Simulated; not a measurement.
# Simulated scanning tunnelling microscopy of Mo(331)

Constant-current images of Mo(331), simulated with PBE-D3(BJ), 14 × 6 k-points in the plane, at a sample bias of −0.4 V and +0.4 V. Heights count from the topmost atom.

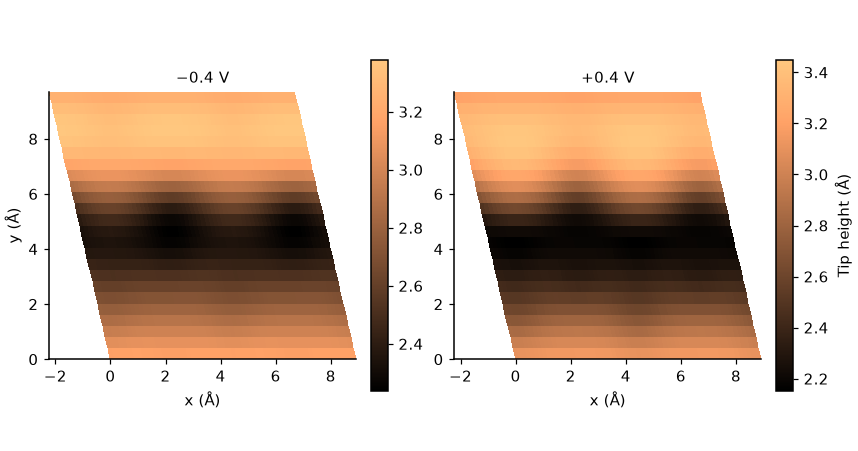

At −0.4 V, where electrons tunnel out of filled states of the sample, the tip stands highest 0.7 Å beside a Mo atom that lies 0.3 Å below the topmost atom, and its height varies by 1.14 Å. At +0.4 V, where electrons tunnel into empty states of the sample, the tip stands highest 0.4 Å beside a Mo atom of the outermost layer, and its height varies by 1.30 Å. The images rest on the density of states at the tip's centre (Tersoff–Hamann), without a real tip's shape or forces.

Cost of the run (SCF and DOS, PBE-D3(BJ), Mo, 25 atoms, k-mesh 14×6×1, cutoff 420 eV): 9.4 min of wall time on 4 threads of Intel Xeon 6975P-C (Granite Rapids), shared host.
